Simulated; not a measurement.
# Photoemission of amorphous Ga2O3, part 4 of 7

Wanted: XPS lines and valence band of amorphous Ga2O3, from a random start taken through short hot and cool dynamics.

DFT, PBE, plane-wave PAW, scalar-relativistic; PAW set soft_1.

So far. Step 4 (Dynamics at 1650 K): Beyond half the shortest lattice vector, 3.7 Å, g(r) counts periodic images.

## Step 5: Dynamics at 300 K

A short run with the thermostat set to 300 K, starting from rest and too brief to equilibrate, lets it settle further; the cutoff and mesh are cut down, since only a plausible structure is wanted.

File input.yaml:

```yaml
crystal:
  lattice:
    - [7.4356147782, 0.0, 0.0]
    - [0.0, 7.4356147782, 0.0]
    - [0.0, 0.0, 7.4356147782]
  atoms:
    - { symbol: Ga, position: [0.4427526412, 0.3891461886, 0.5581324262] }
    - { symbol: Ga, position: [0.143933285, 1.1347658663, 0.8758891911] }
    - { symbol: Ga, position: [-0.3121214647, 1.0709981447, 0.7027176812] }
    - { symbol: Ga, position: [0.7362980379, 0.0847224261, 0.2329032198] }
    - { symbol: Ga, position: [0.8008404112, 0.4424523444, 0.8339446141] }
    - { symbol: Ga, position: [0.4284039856, 0.4318282126, 0.0913142975] }
    - { symbol: Ga, position: [0.1117610006, 0.7044606042, 0.8440659135] }
    - { symbol: Ga, position: [0.8293014057, 0.7691260904, 0.4886314031] }
    - { symbol: Ga, position: [0.2662086276, 1.1043072162, 0.2922283425] }
    - { symbol: Ga, position: [-0.0188915765, 0.3934569321, 0.1969831908] }
    - { symbol: Ga, position: [0.0331273845, 0.775146088, 1.1936577066] }
    - { symbol: Ga, position: [0.4203322894, 0.7855032959, 0.464734079] }
    - { symbol: Ga, position: [0.6608072194, 0.7677707458, 1.0220626162] }
    - { symbol: Ga, position: [0.1092375108, 0.4359617416, 0.5785260252] }
    - { symbol: O, position: [0.2633593783, 0.2784860665, 0.6994890376] }
    - { symbol: O, position: [0.8535996717, 0.0266410862, 0.4868308771] }
    - { symbol: O, position: [1.1000592344, 0.923375759, -0.2668070263] }
    - { symbol: O, position: [0.0539808237, -0.0196776711, 0.0751219004] }
    - { symbol: O, position: [0.6937227499, 1.0146466285, -0.0620888269] }
    - { symbol: O, position: [0.7502692908, 0.3158232343, 0.1971695984] }
    - { symbol: O, position: [0.6506501608, 0.3057970799, 0.6563494265] }
    - { symbol: O, position: [0.465971283, 0.5393567762, 0.3518648649] }
    - { symbol: O, position: [0.9042176738, 0.5917328426, 0.6607010424] }
    - { symbol: O, position: [0.3575554233, 0.1908657907, 1.0478129393] }
    - { symbol: O, position: [0.507688476, 0.1190684253, 0.4007691232] }
    - { symbol: O, position: [1.0019880877, 0.3447117147, 0.9153859094] }
    - { symbol: O, position: [0.5858917761, 0.8048822974, 0.6426397503] }
    - { symbol: O, position: [0.1062315836, 0.2815353356, 0.3672690469] }
    - { symbol: O, position: [0.2778626969, 0.6081659195, 0.667782707] }
    - { symbol: O, position: [-0.0652796562, 0.5902135076, 0.3429324779] }
    - { symbol: O, position: [0.5886464011, 0.553011393, 0.9615227236] }
    - { symbol: O, position: [0.2039921636, 0.590299619, 0.0738668979] }
    - { symbol: O, position: [0.6922179805, 0.8292651369, 0.2738217161] }
    - { symbol: O, position: [0.897474783, 0.6823234378, 0.9702904176] }
    - { symbol: O, position: [0.200146974, 0.8322543039, 0.3537334401] }
kpoints:
  mp_grid: { grid: [1, 1, 1] }
scf:
  occupations: { method: fermi_dirac, width: 0.1 }
  n_extra_bands: 23
hamiltonian:
  xc: pbe
  pseudopotentials: { kind: paw, paw: { folder: soft_1 } }
output:
  forces: true
basis:
  ecutwfc: 320
md:
  timestep: 1.5
  n_steps: 264
  ensemble: nvt_langevin
  temperature: 300
  seed: 1
```

The run is started by

```
> dft run input.yaml --threads 8 --pin off --max-ram 23552MiB --backend cpu --events-out ev --progress --plain --runs-dir out
```

Numbers of over 12 decimals in the logs are rounded to 6 here.

The program printed:

```text
[...]
Crystal: 35 atoms, lattice volume = 411.103 Å³
Basis set: ecut = 320 eV, 5377 PW (Γ), exchange–correlation on 90×90×90 points (8 copies of the dense FFT grid, shifted against one another)
Bands: 177, of which v1, the nominal top of the filled ones, is band 154 counted from 1 (153 counted from 0)
Symmetry: 1 space group operations
k-points: 1
[...]
SCF iter   1: F=—  HF=-64880.301067 eV  |F-HF|=—  |Δ(HF+E_count)|=         —  Δρ=1.13e-1  dr2=2.68e1  ethr=3.10e-3  ⟨swp⟩=5.0  Hψ=557  notcnv=0  defer=8
[...]
SCF iter  15: F=-64871.189966 eV  HF=-64871.189966 eV  |F-HF|=1.41e-9  |Δ(HF+E_count)|=   3.69e-8  Δρ=1.75e-6  dr2=1.37e-8  ethr=1.14e-11  ⟨swp⟩=4.0  Hψ=554  notcnv=0
SCF 1 converged in 15 iterations: F = -64871.189966 eV  dr2 = 1.37e-8
[...]
md step     0: t =     0.00 fs  T =     0.0 K  F+E_penalty+E_count = -64871.18996578 eV  E_kin = 0.000000 eV  (15 SCF iters)
[...]
SCF iter   6: F=-64871.268088 eV  HF=-64871.268088 eV  |F-HF|=2.66e-9  |Δ(HF+E_count)|=   7.14e-8  Δρ=2.24e-6  dr2=2.19e-8  ethr=1.14e-11  ⟨swp⟩=3.0  Hψ=658  notcnv=0
SCF 2 converged in 6 iterations: F = -64871.268088 eV  dr2 = 2.19e-8
md step     1: t =     1.50 fs  T =    26.1 K  F+E_penalty+E_count = -64871.26808813 eV  E_kin = 0.117993 eV  (6 SCF iters)
[...]
SCF iter   8: F=-64871.484708 eV  HF=-64871.484708 eV  |F-HF|=1.93e-8  |Δ(HF+E_count)|=   6.76e-8  Δρ=2.86e-6  dr2=3.23e-8  ethr=1.14e-11  ⟨swp⟩=4.0  Hψ=541  notcnv=0
SCF 3 converged in 8 iterations: F = -64871.484708 eV  dr2 = 3.23e-8
md step     2: t =     3.00 fs  T =    78.9 K  F+E_penalty+E_count = -64871.48470796 eV  E_kin = 0.356773 eV  (8 SCF iters)
[... from here on, the SCF cycles and remarks between the steps are left out ...]
md step     3: t =     4.50 fs  T =   157.4 K  F+E_penalty+E_count = -64871.81211454 eV  E_kin = 0.711935 eV  (9 SCF iters)
md step     4: t =     6.00 fs  T =   245.3 K  F+E_penalty+E_count = -64872.21954417 eV  E_kin = 1.109774 eV  (9 SCF iters)
md step     5: t =     7.50 fs  T =   347.9 K  F+E_penalty+E_count = -64872.67478673 eV  E_kin = 1.573825 eV  (7 SCF iters)
md step     6: t =     9.00 fs  T =   448.6 K  F+E_penalty+E_count = -64873.14596719 eV  E_kin = 2.029354 eV  (7 SCF iters)
md step     7: t =    10.50 fs  T =   537.4 K  F+E_penalty+E_count = -64873.59834430 eV  E_kin = 2.431384 eV  (7 SCF iters)
md step     8: t =    12.00 fs  T =   598.8 K  F+E_penalty+E_count = -64874.00635728 eV  E_kin = 2.709101 eV  (7 SCF iters)
md step     9: t =    13.50 fs  T =   659.7 K  F+E_penalty+E_count = -64874.35895417 eV  E_kin = 2.984681 eV  (7 SCF iters)
md step    10: t =    15.00 fs  T =   711.7 K  F+E_penalty+E_count = -64874.65010182 eV  E_kin = 3.219918 eV  (9 SCF iters)
md step    11: t =    16.50 fs  T =   753.4 K  F+E_penalty+E_count = -64874.87558884 eV  E_kin = 3.408608 eV  (6 SCF iters)
md step    12: t =    18.00 fs  T =   795.3 K  F+E_penalty+E_count = -64875.03576733 eV  E_kin = 3.597993 eV  (6 SCF iters)
md step    13: t =    19.50 fs  T =   825.1 K  F+E_penalty+E_count = -64875.13094624 eV  E_kin = 3.732753 eV  (7 SCF iters)
md step    14: t =    21.00 fs  T =   812.9 K  F+E_penalty+E_count = -64875.17132680 eV  E_kin = 3.677416 eV  (6 SCF iters)
md step    15: t =    22.50 fs  T =   758.3 K  F+E_penalty+E_count = -64875.17912962 eV  E_kin = 3.430698 eV  (6 SCF iters)
md step    16: t =    24.00 fs  T =   749.4 K  F+E_penalty+E_count = -64875.18055855 eV  E_kin = 3.390431 eV  (6 SCF iters)
md step    17: t =    25.50 fs  T =   768.6 K  F+E_penalty+E_count = -64875.19262186 eV  E_kin = 3.477421 eV  (7 SCF iters)
md step    18: t =    27.00 fs  T =   772.7 K  F+E_penalty+E_count = -64875.22439799 eV  E_kin = 3.495612 eV  (6 SCF iters)
md step    19: t =    28.50 fs  T =   806.0 K  F+E_penalty+E_count = -64875.30385045 eV  E_kin = 3.646472 eV  (7 SCF iters)
md step    20: t =    30.00 fs  T =   824.9 K  F+E_penalty+E_count = -64875.44703722 eV  E_kin = 3.731855 eV  (9 SCF iters)
md step    21: t =    31.50 fs  T =   843.3 K  F+E_penalty+E_count = -64875.63704952 eV  E_kin = 3.815378 eV  (6 SCF iters)
md step    22: t =    33.00 fs  T =   855.0 K  F+E_penalty+E_count = -64875.84853017 eV  E_kin = 3.868086 eV  (6 SCF iters)
md step    23: t =    34.50 fs  T =   898.4 K  F+E_penalty+E_count = -64876.06240660 eV  E_kin = 4.064358 eV  (6 SCF iters)
md step    24: t =    36.00 fs  T =   940.6 K  F+E_penalty+E_count = -64876.26167183 eV  E_kin = 4.255174 eV  (6 SCF iters)
md step    25: t =    37.50 fs  T =   960.0 K  F+E_penalty+E_count = -64876.42632197 eV  E_kin = 4.343258 eV  (7 SCF iters)
md step    26: t =    39.00 fs  T =   967.3 K  F+E_penalty+E_count = -64876.53756040 eV  E_kin = 4.376334 eV  (6 SCF iters)
md step    27: t =    40.50 fs  T =   982.5 K  F+E_penalty+E_count = -64876.58830486 eV  E_kin = 4.445121 eV  (6 SCF iters)
md step    28: t =    42.00 fs  T =   941.9 K  F+E_penalty+E_count = -64876.57911585 eV  E_kin = 4.261232 eV  (7 SCF iters)
md step    29: t =    43.50 fs  T =   901.4 K  F+E_penalty+E_count = -64876.52334952 eV  E_kin = 4.078161 eV  (6 SCF iters)
md step    30: t =    45.00 fs  T =   899.9 K  F+E_penalty+E_count = -64876.44035848 eV  E_kin = 4.071406 eV  (9 SCF iters)
md step    31: t =    46.50 fs  T =   852.1 K  F+E_penalty+E_count = -64876.34304697 eV  E_kin = 3.854916 eV  (6 SCF iters)
md step    32: t =    48.00 fs  T =   822.4 K  F+E_penalty+E_count = -64876.23276959 eV  E_kin = 3.720786 eV  (6 SCF iters)
md step    33: t =    49.50 fs  T =   760.8 K  F+E_penalty+E_count = -64876.12219517 eV  E_kin = 3.441990 eV  (7 SCF iters)
md step    34: t =    51.00 fs  T =   725.1 K  F+E_penalty+E_count = -64876.03612092 eV  E_kin = 3.280628 eV  (7 SCF iters)
md step    35: t =    52.50 fs  T =   692.3 K  F+E_penalty+E_count = -64875.98205206 eV  E_kin = 3.132157 eV  (6 SCF iters)
md step    36: t =    54.00 fs  T =   683.7 K  F+E_penalty+E_count = -64875.96358556 eV  E_kin = 3.093309 eV  (6 SCF iters)
md step    37: t =    55.50 fs  T =   654.3 K  F+E_penalty+E_count = -64875.96934135 eV  E_kin = 2.960266 eV  (6 SCF iters)
md step    38: t =    57.00 fs  T =   595.2 K  F+E_penalty+E_count = -64875.98525230 eV  E_kin = 2.692795 eV  (6 SCF iters)
md step    39: t =    58.50 fs  T =   581.8 K  F+E_penalty+E_count = -64876.01408109 eV  E_kin = 2.632130 eV  (6 SCF iters)
[...]
md step    67: t =   100.50 fs  T =   520.6 K  F+E_penalty+E_count = -64876.67795063 eV  E_kin = 2.355351 eV  (6 SCF iters)
md step    68: t =   102.00 fs  T =   506.8 K  F+E_penalty+E_count = -64876.62317760 eV  E_kin = 2.292635 eV  (6 SCF iters)
md step    69: t =   103.50 fs  T =   489.3 K  F+E_penalty+E_count = -64876.57017044 eV  E_kin = 2.213687 eV  (7 SCF iters)
md step    70: t =   105.00 fs  T =   458.0 K  F+E_penalty+E_count = -64876.53218758 eV  E_kin = 2.072106 eV  (9 SCF iters)
md step    71: t =   106.50 fs  T =   441.3 K  F+E_penalty+E_count = -64876.51120152 eV  E_kin = 1.996295 eV  (6 SCF iters)
md step    72: t =   108.00 fs  T =   433.2 K  F+E_penalty+E_count = -64876.50921734 eV  E_kin = 1.959913 eV  (6 SCF iters)
md step    73: t =   109.50 fs  T =   448.2 K  F+E_penalty+E_count = -64876.53350789 eV  E_kin = 2.027768 eV  (6 SCF iters)
md step    74: t =   111.00 fs  T =   451.2 K  F+E_penalty+E_count = -64876.58383895 eV  E_kin = 2.041463 eV  (7 SCF iters)
md step    75: t =   112.50 fs  T =   456.7 K  F+E_penalty+E_count = -64876.64929095 eV  E_kin = 2.066321 eV  (6 SCF iters)
md step    76: t =   114.00 fs  T =   460.8 K  F+E_penalty+E_count = -64876.72406497 eV  E_kin = 2.084483 eV  (6 SCF iters)
md step    77: t =   115.50 fs  T =   486.6 K  F+E_penalty+E_count = -64876.80581744 eV  E_kin = 2.201437 eV  (7 SCF iters)
SCF iter   1: F=—  HF=-64876.876349 eV  |F-HF|=—  |Δ(HF+E_count)|=         —  Δρ=2.40e-4  dr2=9.23e-5  ethr=4.65e-7  ⟨swp⟩=3.0  Hψ=421  notcnv=0  defer=16
[...]
SCF iter   6: F=-64876.875994 eV  HF=-64876.875994 eV  |F-HF|=1.75e-10  |Δ(HF+E_count)|=   2.82e-8  Δρ=1.55e-6  dr2=1.15e-8  ethr=1.14e-11  ⟨swp⟩=2.0  Hψ=635  notcnv=0
SCF 79 converged in 6 iterations: F = -64876.875994 eV  dr2 = 1.15e-8
md step    78: t =   117.00 fs  T =   490.9 K  F+E_penalty+E_count = -64876.87599423 eV  E_kin = 2.220880 eV  (6 SCF iters)
SCF iter   1: F=—  HF=-64876.926830 eV  |F-HF|=—  |Δ(HF+E_count)|=         —  Δρ=2.70e-4  dr2=1.18e-4  ethr=3.00e-7  ⟨swp⟩=4.0  Hψ=471  notcnv=0  defer=16
[...]
SCF iter   6: F=—  HF=-64876.926809 eV  |F-HF|=—  |Δ(HF+E_count)|
```

It took 3.2 min on 8 threads of Arm Neoverse V2, shared host; peak memory 0.47 GiB.

Rows from the run:

```csv
time (fs),T (K),potential (meV/atom)
0.0,0,0.0
27.0,773,-115.3
52.5,692,-136.9
79.5,552,-147.8
105.0,458,-152.6
132.0,371,-161.1
159.0,486,-177.3
184.5,441,-176.7
211.5,378,-172.9
237.0,389,-175.3
264.0,500,-199.4
291.0,361,-184.4
316.5,366,-191.3
343.5,390,-203.3
369.0,344,-200.6
396.0,328,-196.2
```

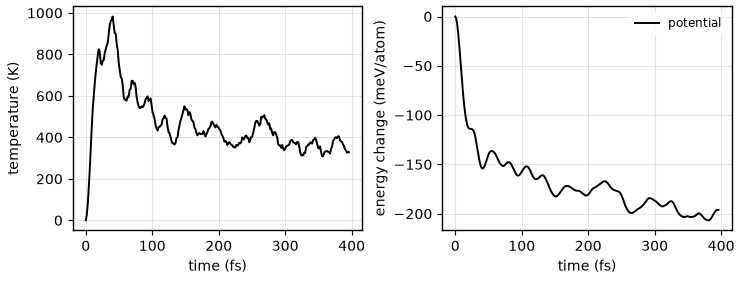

Temperature and energies against time.

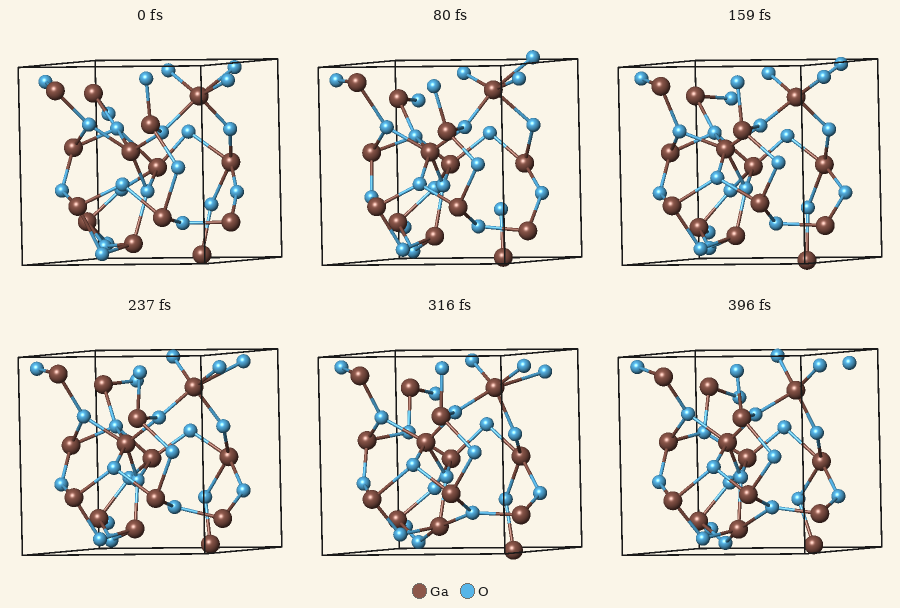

6 frames of the run. Bonds to atoms that aren't drawn are left out.

Mean square displacement at the end: Ga 0.19 Å², O 0.31 Å².

Positions (Å) and forces (eV/Å) at 396.0 fs:

```xyz
35
Lattice="7.436 0.000 0.000 0.000 7.436 0.000 0.000 0.000 7.436" Properties=species:S:1:pos:R:3:forces:R:3 pbc="T T T"
Ga    3.301    2.555    4.131    0.453   -0.970   -0.481
Ga    1.330    8.622    6.654   -1.019    0.398    0.403
Ga   -2.518    7.586    5.123   -0.160   -0.497   -0.922
Ga    4.957    0.533    2.224    0.661    0.262    0.574
Ga    5.806    3.321    6.042    0.363   -1.784    0.044
Ga    3.321    3.396    0.840    0.317   -0.160    0.621
Ga    1.327    5.576    6.127    0.677    0.016   -1.118
Ga    5.890    5.449    3.294   -0.705    0.583    1.240
Ga    1.786    8.188    2.011    0.311    2.288   -0.337
Ga   -0.514    2.738    1.419   -0.381   -0.759   -1.397
Ga    0.713    5.737    8.521   -0.314    0.811    1.489
Ga    2.843    5.512    3.439    0.342    1.452    0.862
Ga    5.327    5.860    7.585   -0.458   -0.245   -0.616
Ga    0.606    3.233    4.144   -0.012   -0.673   -0.392
O     1.803    2.354    5.219    0.198    0.734   -0.316
O     6.294   -0.048    3.660   -1.382   -0.843    0.178
O     9.288    7.221   -1.767    0.292   -0.643   -0.048
O     0.359    0.342    0.720    0.628   -1.665    0.594
O     4.823    7.435   -0.541    0.236   -0.441    0.378
O     5.214    2.200    1.689   -0.196    0.300   -0.054
O     4.683    2.034    5.187    0.559    0.536    0.549
O     3.261    3.881    2.775    0.186   -1.859   -0.848
O     6.378    3.907    4.416   -0.512    0.419    0.179
O     2.555    1.748    7.986    0.562    0.502    0.409
O     3.431    0.868    3.264   -0.938    0.167   -0.307
O     7.177    2.437    6.993   -0.010    0.924   -0.406
O     4.301    5.703    4.579    0.649    0.493   -0.321
O     0.681    2.085    2.677   -0.224    1.312    0.692
O     1.401    4.834    4.448    0.423    0.528    0.395
O    -0.501    4.538    2.009    0.584    0.943   -0.111
O     4.790    4.043    7.321   -0.708    1.380    0.359
O     2.172    4.820    0.286   -0.501    0.045   -0.590
O     4.610    6.183    1.873    0.874   -0.626   -0.212
O     7.099    5.482    6.984   -0.719   -0.396   -0.886
O     1.682    6.526    2.494   -0.077   -2.532    0.398
```

The pair distribution g(r) has structure finer than the step of the table below, so its rows give means over 0.25 Å, whole bins alone (the curve runs from 0.0325 to 5.17 Å). Peaks (Å: height): O–O 2.700: 2.78, 2.895: 2.89, 3.090: 2.60, 3.546: 1.31, 4.782: 1.26, 5.042: 1.57; O–Ga 1.854: 10.8, 4.392: 2.09; Ga–Ga 3.025: 3.22, 3.221: 3.40, 3.481: 2.38, 4.262: 1.87, 4.522: 1.35, 4.782: 1.51, 5.107: 1.23.

From the last frames. Pair distribution g(r) against r; means over each step:

```csv
r (Å),O–O,O–Ga,Ga–Ga
1.50,0,0,0
1.75,0,3.48,0
2.00,0,3.95,0
2.25,2.4e-5,0.0932,1.6e-4
2.50,0.874,0.189,0.217
2.75,2.29,0.276,0.544
3.00,2.26,0.471,2.40
3.25,1.60,0.748,2.34
3.50,0.911,0.878,1.38
3.75,0.569,1.06,0.551
4.00,0.562,1.33,0.597
4.25,0.521,1.28,0.890
4.50,0.643,1.75,0.905
4.75,1.03,1.14,0.907
5.00,1.16,0.663,1.03
```

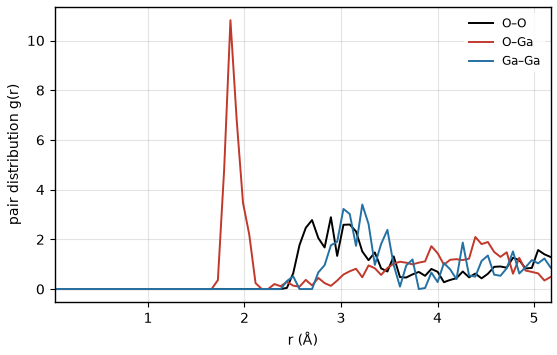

Pair distribution g(r), plotted against r.

Beyond half the shortest lattice vector, 3.7 Å, g(r) counts periodic images.

Numbers from this step:

```
free energy             : -64878.0571 eV
energy at zero smearing : -64878.0566 eV
smearing term TS        : 0.001057 eV
Fermi energy            : 7.694 eV
gap by band count       : 1.715 eV
```

(Continued in part 5 of 7.)

[Logs are printed without paths, hosts, clocks, repeated set-up lines and the standing remarks that a program may print on its own settings, such as how far it seeks lower states.]

[Hosts, paths, dates, database ids (printed as entryN), source tags and the programs' standing remarks are cut or masked in the printed files.]

[Maps of the electrostatic potential energy from the program leave out the sawtooth potential of an applied field or a dipole correction, so their vacuum need not be flat; work functions include it.]
